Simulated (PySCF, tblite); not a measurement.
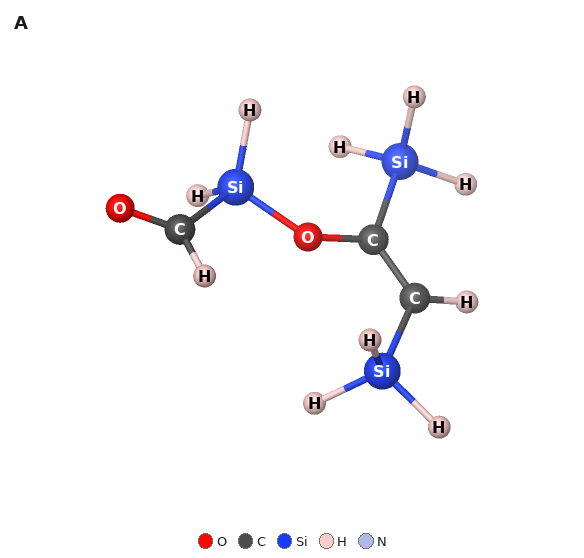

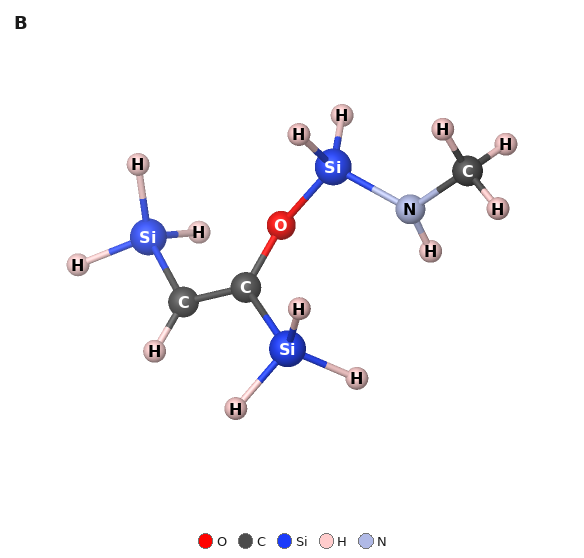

Two related species, optimised with GFN2-xTB; properties computed with PySCF 2.14.0. Both: charge 0, singlet.

Question. Identify both.

Answer. A is C3H10O2Si3 (O=C[SiH2]O/C([SiH3])=C\[SiH3]), B is C3H13NOSi3 (CN[SiH2]O/C([SiH3])=C\[SiH3]).

Compare them. With PBE0/pcSseg-1: dipole moment (D), HOMO–LUMO gap (eV), HOMO energy (Kohn–Sham orbital) (eV).

| quantity | A | B |
| --- | --- | --- |
| dipole moment (D) | 2.93 | 2.49 |
| HOMO–LUMO gap (eV) | 5.46 | 6.49 |
| HOMO energy (Kohn–Sham orbital) (eV) | −7.10 | −7.04 |

Each is one conformer, and GFN2-xTB frequency runs at these geometries show minima.

The geometry is semi-empirical. Around Si such bond lengths and angles can be off by a tenth of an ångström or more and by several degrees, and values that hang on the shape move with them.

Timing: 4 timed runs behind this (inputs of 18 to 21 atoms) needed 1.5 to 88 s of wall time each, on one thread of Arm Neoverse N1. The hosts were shared, so the times are rough.
